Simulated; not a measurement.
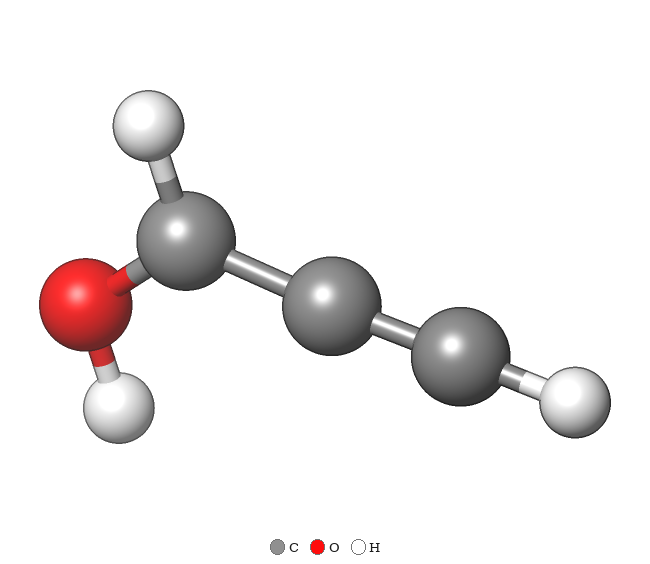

Charge +1, singlet. Computed geometry: PBE0-D4/def2-TZVP optimisation. No frequency run is at hand to confirm it as a minimum. Method: RKS PBE0-D4/def2-TZVPP.

### Give the dispersion correction at this level.

−6.4 kJ/mol.

### What is the HOMO–LUMO gap?

5.57 eV.

### What is the HOMO energy (Kohn–Sham orbital)?

−15.13 eV.

Timing: the PBE0-D4/def2-TZVPP run behind this (7 atoms in its input) took 2 s of wall time on 2 threads of Arm Neoverse V1. The host was shared with other jobs. The program was a development build.
